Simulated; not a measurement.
```xyz
9
charge 0, multiplicity 1
B    -0.4713    0.7591   -1.6344
Si    0.7049    0.0196   -0.2710
C     0.1568    0.0322    1.3542
C    -0.2991    0.0625    2.5700
H    -0.1729    0.7914   -2.7898
H    -1.5255    1.1905   -1.2785
H     2.0496   -0.5685   -0.4653
H    -0.1180    0.9097    3.2307
H    -0.8836   -0.7580    2.9849
```

Describe the molecule in this file.

It has 9 atoms: 2 carbon, 5 hydrogen, 1 boron and 1 silicon (C2H5BSi). This geometry has Cs symmetry. Coordination: 1 B trigonal planar; 1 Si trigonal planar; 1 C linear; 1 C trigonal planar.

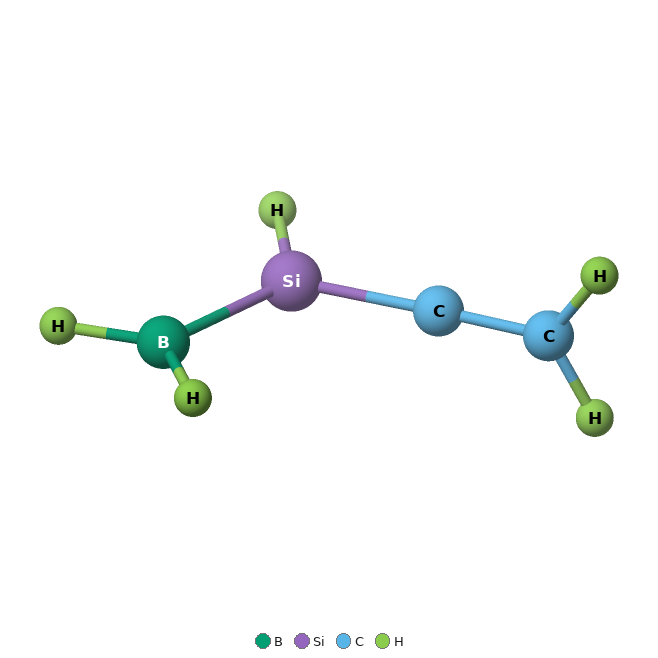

Simulated data, not a measurement (program: the program).

Time and hardware: the B3LYP-D4/def2-TZVPP run behind this (9 atoms in its input) needed 2.5 s (wall time) on 2 threads of Arm Neoverse V1. The host was shared, so the time is rough. The program was a development build.
